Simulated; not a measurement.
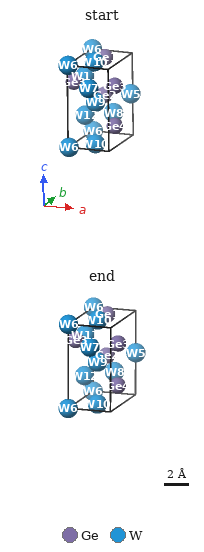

The structure of crystalline GeW₂ (a generated structure, set up in P1) (coarse preliminary run) before (top) and after (bottom) a relaxation, at one scale.

The picture is a spheres-only view of the cell of the calculation, seen slightly off an axis.

Level of theory: DFT PBE, scalar-relativistic, plane waves, PAW. (plane-wave cutoff 420 eV; k-point mesh 6 × 4 × 4; occupations gaussian; smearing width 0.2 eV; no spin polarisation; cell and atoms relaxed; force threshold 0.025 eV/Å; at most 60 steps)

What changed between the two?

The run was cut off at its time limit before the relaxation converged, so the last structure is only a point on the way. The energy falls by 1.962 eV per cell of the calculation in 1 geometry step. Largest force component: 4.2 eV/Å at the start, 0.98 eV/Å at the end. Pressure: 13.31 GPa at the start and −4.06 GPa at the end. The largest move relative to the cell is that of W5, 0.20 Å roughly along [2 1 0]. By element the largest moves are W 0.20 Å, Ge 0.14 Å. Cell: a 3.717 → 3.831 Å (+3.1 %), b 6.921 → 6.875 Å (−0.7 %), c 7.297 → 7.472 Å (+2.4 %), α 92.2° → 90.8°, β 91.5° → 90.1°, γ 91.2° → 89.7°. Volume +4.9 %. Near-neighbour distances that change, for instance: Ge2–W5 2.572 → 2.829 Å, W5–W8 2.408 → 2.661 Å, Ge3–W11 2.765 → 2.525 Å, W5–W7 2.440 → 2.672 Å. The space group stays P1 (No. 1).

Time and hardware: the PBE cell relaxation behind this (12 atoms in its input) was stopped at its time limit after 9.2 min of wall time on one thread of Intel Xeon at 2.5 GHz (Skylake/Cascade Lake), with a peak memory of 0.93 GiB. Launch command: `dft run input.yaml --threads 1 --pin off --max-ram 2560MiB --backend cpu --events-out ev --progress --plain --runs-dir out`. The host was shared with other jobs. The program was a development build.
